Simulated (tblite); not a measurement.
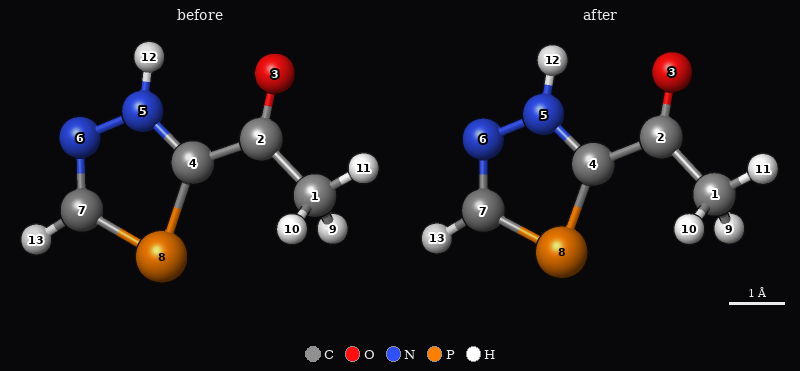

The structure of C4H5N2OP before (left) and after (right) a relaxation, at one scale.

The picture is a ball-and-stick view, seen at a tilt.

Method: GFN2-xTB geometry optimisation, gas phase (tblite). 

What changed between the two?

The energy falls by 8.77 kcal/mol in 21 geometry steps. H12 moves most after the best rigid fit: 0.092 Å. By element the largest moves are H 0.092 Å, P 0.082 Å, N 0.071 Å, O 0.059 Å, C 0.038 Å. Near-neighbour distances that change, for instance: C4–P8 1.845 → 1.742 Å, C7–P8 1.819 → 1.759 Å, N5–N6 1.355 → 1.305 Å, C4–N5 1.386 → 1.357 Å. Among the angles between lasting bonds that change: C2–C4–P8 127.6° → 131.5°, N6–C7–P8 119.5° → 115.8°, P8–C7–H13 122.1° → 125.6°. The run took 0.12 s on 1 thread of Arm Neoverse V1, with other jobs on the host.
